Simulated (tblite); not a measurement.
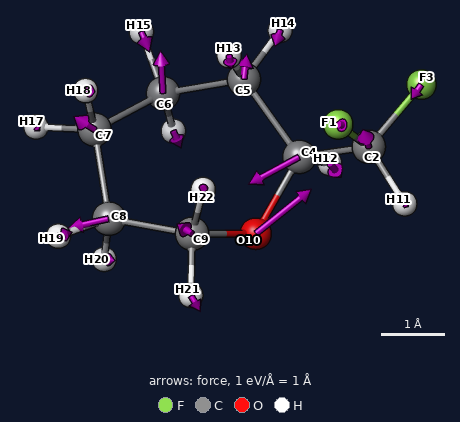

Starting geometry of C7H12F2O with the computed forces as purple arrows. The picture is a ball-and-stick view, seen at a tilt.

Level of theory: tblite, GFN2-xTB geometry optimisation, gas phase. 

Question: Is this structure relaxed? If not, where do the atoms go?

Answer: It isn't relaxed: the largest force vector, on the O atom, is 1.17 eV/Å. The final displacements follow the starting forces only in part (cosine between the two patterns 0.30). Over 43 geometry steps the energy falls by 0.079 eV. The atom that moves furthest after the best rigid fit is an F atom (0.097 Å). Largest moves by element: F 0.097 Å, H 0.080 Å, O 0.053 Å, C 0.039 Å. Near-neighbour distances that change, for instance: C–O 1.438 → 1.405 Å, C–H 1.107 → 1.092 Å, C–H 1.084 → 1.098 Å, C–C 1.531 → 1.544 Å. Bond angles that change, for instance: C–C–O 109.0° → 111.8°, O–C–H 107.0° → 104.6°. The run took 0.28 s on 1 thread of Intel(R) Xeon(R) Platinum 8488C, on a shared host.
